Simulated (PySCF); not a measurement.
```xyz
8
charge 0, multiplicity 1
O    -1.0743    1.0925    0.5408
P    -0.0958    0.1032    0.0502
O    -0.6334   -0.9448   -1.0388
O     1.2069    0.6999   -0.6704
O     0.5499   -0.8698    1.1494
H    -1.2800   -0.5272   -1.6222
H     1.4410    1.5562   -0.2900
H    -0.0964   -1.0912    1.8318
```

Work out the structure from the coordinates.

It has 8 atoms: 3 hydrogen, 4 oxygen and 1 phosphorus (H₃O₄P). SMILES: `O=P(O)(O)O`. It has no ring. Coordination: 1 P tetrahedral; 3 O bent.

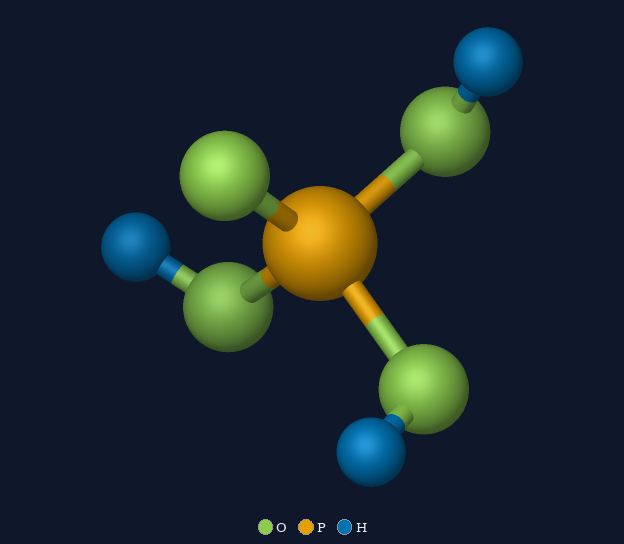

(Drawn from a calculation with PySCF.)

Timing: the KT2/pcSseg-1 NMR shielding run behind this (8 atoms in its input) took 8.2 s of wall time on one thread (processor not recorded).
